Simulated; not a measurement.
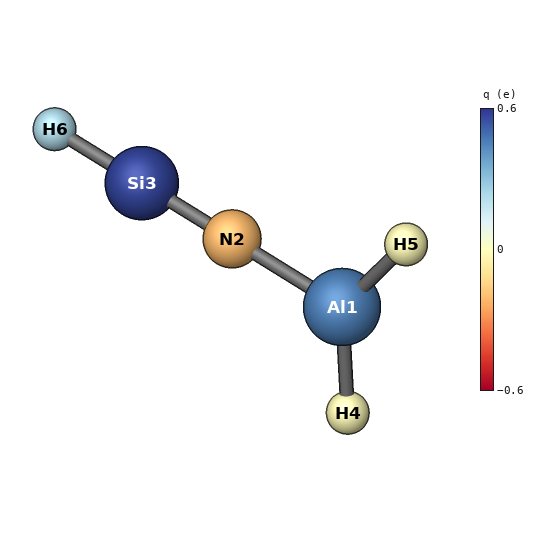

Atoms are coloured by their Mulliken charges. State: charge +1, singlet. The computed structure is the end point of a PBE0-D4/def2-TZVP optimisation. No frequency run is at hand to confirm it as a minimum. Properties computed with RKS PBE0-D4/def2-TZVP.

> Which atom carries the highest charge (most positive or least negative)?

Si3 (0.56 e).

> And the lowest?

N2 (−0.20 e).

Give the Mulliken charges atom by atom.

```
atom  value (e)
 Al1       0.45
  N2      −0.20
 Si3       0.56
  H4      −0.02
  H5      −0.02
  H6       0.22
```

Mulliken values depend strongly on the basis set and can even reverse the polarity of a bond.

Time and hardware: a run of the PBE0-D4/def2-TZVP calculation behind this (6 atoms in its input) took 9 s (wall time) on 2 threads of Arm Neoverse V2. The host was shared, and the program was a development build.
